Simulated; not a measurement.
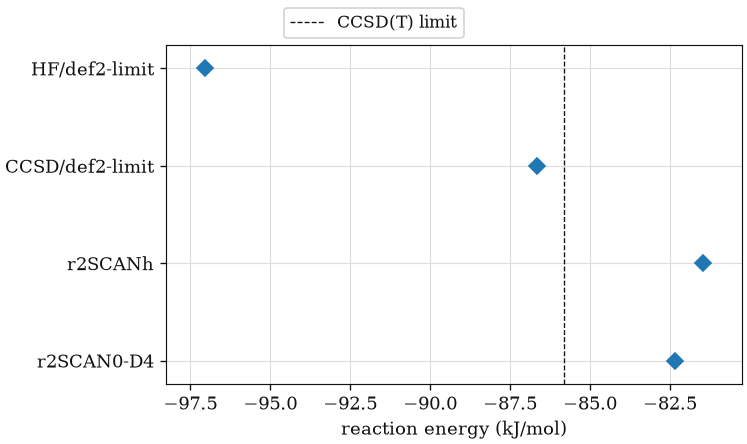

Electronic reaction energy of C₂H₉AlSi ([CH3][AlH][SiH2]C) + CH₆BN (CBN) → C₂H₉AlBN (CB[NH][AlH][CH3]) + CH₆Si (C[SiH3]) (SMILES in brackets) at several levels (functionals in def2-TZVPP unless a basis is named), isolated molecules at PBE0-D4 triple-zeta geometries, minima by their frequencies, no zero-point or thermal terms. The line is frozen-core CCSD(T) at the basis limit (MP2 extrapolated from triple and quadruple zeta, plus CCSD(T) less MP2 in a smaller set). No dispersion term is added to r2SCANh.

What do zero-point energy and temperature add?

Answer. Zero-point change −6.2 kJ/mol; at 298.15 K and 1 bar the CCSD(T) limit plus thermal terms gives an enthalpy of reaction of −93.2 and a free energy of −83.8 kJ/mol (harmonic PBE0-D4 modes, ideal gas).

Give the values.

Answer.
```tsv
level	kJ/mol	less CCSD(T) limit
HF/def2-limit	−97.0	−11.2
CCSD/def2-limit	−86.7	−0.9
r2SCANh	−81.5	4.3
r2SCAN0-D4	−82.4	3.4
CCSD(T) limit	−85.8	0.0
```

Known limits of this run: one conformer of each flexible molecule.
